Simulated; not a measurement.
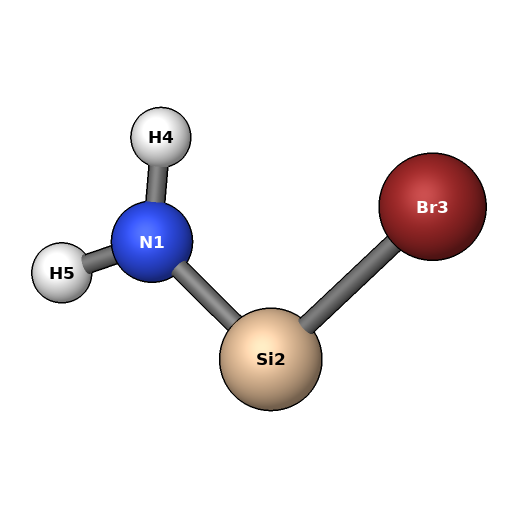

The questions are on Mulliken charges. The geometry was computed by an optimisation with PBE-D4/def2-SVP. No frequency run is at hand to confirm it as a minimum. Properties computed with RKS PBE-D4/def2-SVP.

### Which atom carries the highest charge (most positive or least negative)?

Si2 (0.31 e).

### And the lowest?

N1 (−0.31 e).

Give the Mulliken charges atom by atom.

```json
{"atom": "N1", "value (e)": "−0.31"}
{"atom": "Si2", "value (e)": "0.31"}
{"atom": "Br3", "value (e)": "−0.29"}
{"atom": "H4", "value (e)": "0.14"}
{"atom": "H5", "value (e)": "0.14"}
```

Mulliken values depend strongly on the basis set and can even reverse the polarity of a bond.

Time and hardware: the run behind this (5 atoms in its input) took 8 s on 4 threads of Arm Neoverse V1. The host was shared, and the program was a development build.
